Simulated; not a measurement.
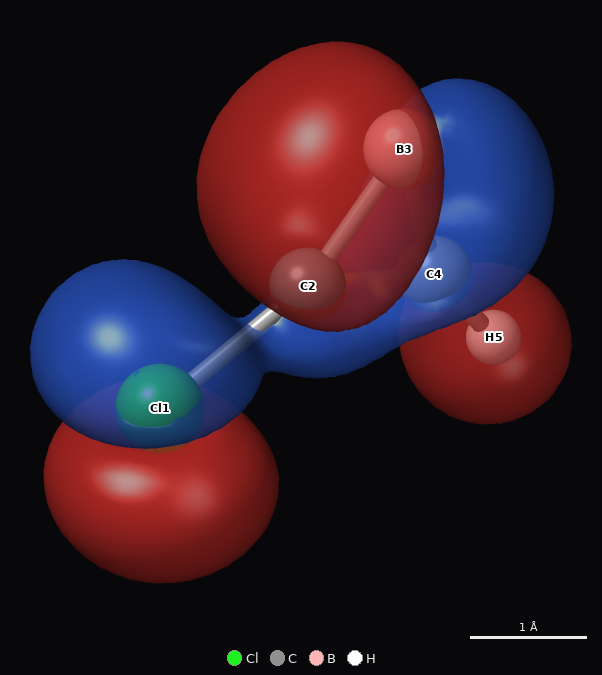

The picture shows: C₂HBCl (doublet). The HOMO (β) at ±0.1 Å⁻³ᐟ² (red and blue are the two phases), seen at a tilt.

Geometry: PBE0-D4/def2-TZVP.

Level of theory: UKS PBE0-D4/def2-TZVPP.

```xyz
5

Cl   -0.0725   -1.2662    1.6823
C    -0.3736   -0.3322    0.3159
B    -1.1440    0.2729   -0.7731
C     0.2950    0.4732   -0.5339
H     1.2951    0.8523   -0.6912
```

> Where does this orbital lie, and at what energy?

It lies mainly on Cl1 (about 35 %), B3 (about 25 %), C2 (about 25 %) and C4 (about 15 %); it is symmetric in the molecular plane (an in-plane orbital: σ, lone-pair or in-plane π type). Its energy is −8.36 eV.

The PBE0-D4/def2-TZVPP run behind this (5 atoms in its input) took 3.7 s of wall time on 2 threads of Arm Neoverse V1. The host was shared, so the time is rough. The program was a development build.
